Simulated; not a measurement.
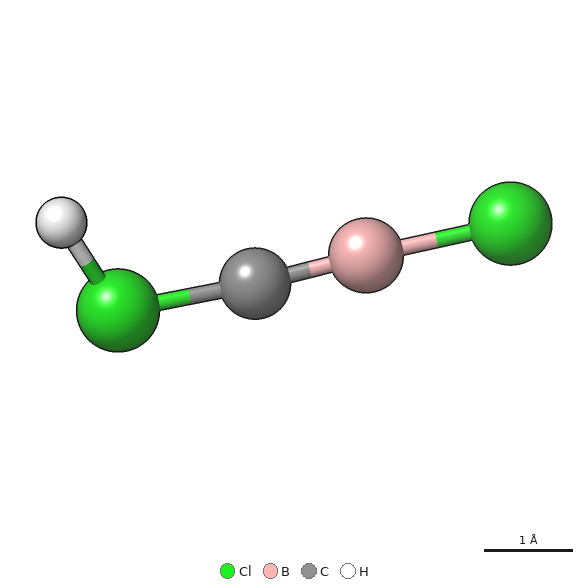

Simulated data, not a measurement (program: the program).

Ball-and-stick drawing of a structure.

Question: Which formula does it have?

Answer: CHBCl2, 5 atoms: 1 carbon, 1 hydrogen, 1 boron and 2 chlorine.

Question: Count the bonded pairs by element.

Answer: 1 B–Cl, 1 C–B, 1 C–Cl, 1 Cl–H. Sticks follow a distance rule.

Run time: the PBE0-D4/def2-TZVP run behind this (5 atoms in its input) took 23 s of wall time on 2 threads of Intel Xeon Platinum 8581C. The host was shared with other jobs. The program was a development build.
